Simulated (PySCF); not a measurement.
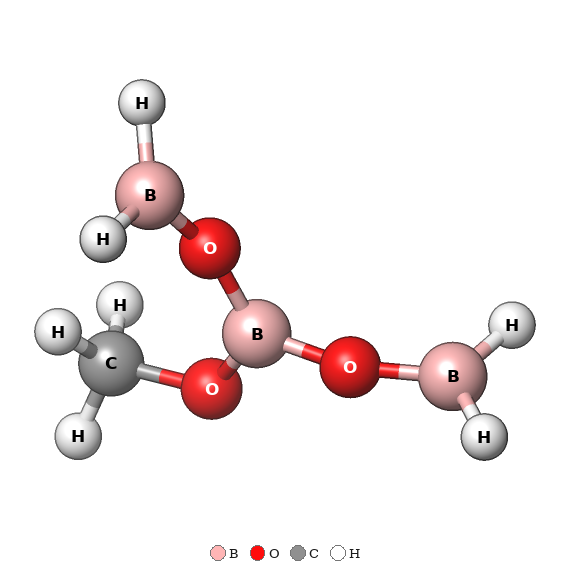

The geometry was computed by an optimisation with GFN2-xTB. No frequency run is at hand to confirm it as a minimum. Method: CAM-B3LYP/def2-SVPD, gas phase (PySCF 2.14.0). Excitations: vertical, linear response.

What does the calculation give?

The species is CH7B3O3 (`BOB(OB)OC`).
- dipole moment: 1.71 D
- HOMO energy (Kohn–Sham orbital): −9.68 eV
- LUMO energy (Kohn–Sham orbital): 0.18 eV
- HOMO–LUMO gap: 9.86 eV
- mean static polarisability: 65.2 bohr³
- lowest vertical singlet excitation: 5.85 eV
- its oscillator strength: 0.000
- brightest of the 8 lowest singlets: 8.53 eV
- its oscillator strength: 0.14

The geometry is semi-empirical. Around B such bond lengths and angles can be off by a tenth of an ångström or more and by several degrees, and values that hang on the shape move with them.

Time and hardware: the TDDFT CAM-B3LYP/def2-SVPD run behind this (14 atoms in its input) needed 73 s of wall time on one thread of Arm Neoverse N1, with a peak memory of 0.92 GiB. The host was shared, so the time is rough.
